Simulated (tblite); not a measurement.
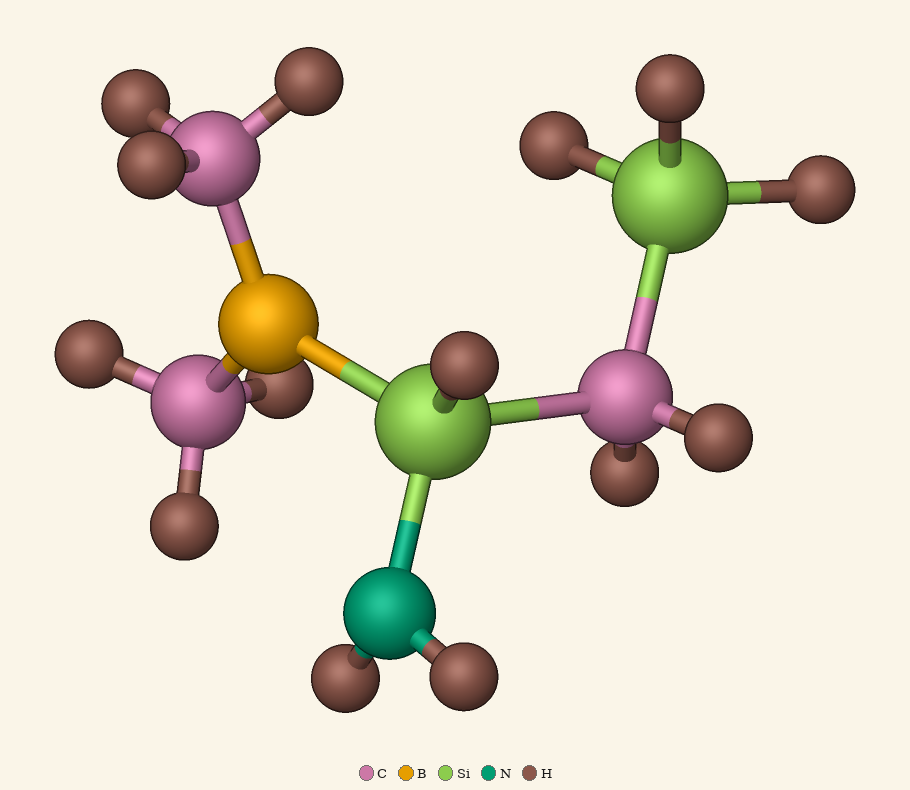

Figure made from data computed with tblite.

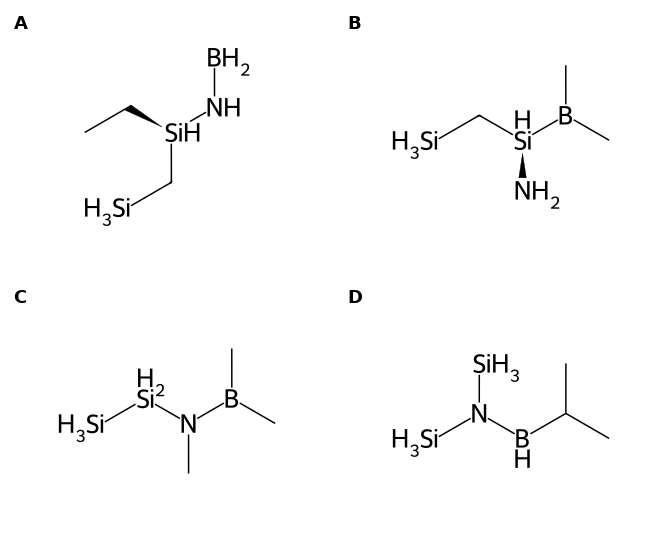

Which structural formula matches the 3D model?

Answer. B, `CB(C)[Si@@H](N)C[SiH3]`.

Run times: 4 timed runs behind this (inputs of 21 atoms) needed 1.4 to 1.5 s of wall time each, on one thread of Arm Neoverse N1. The hosts were shared with other jobs.
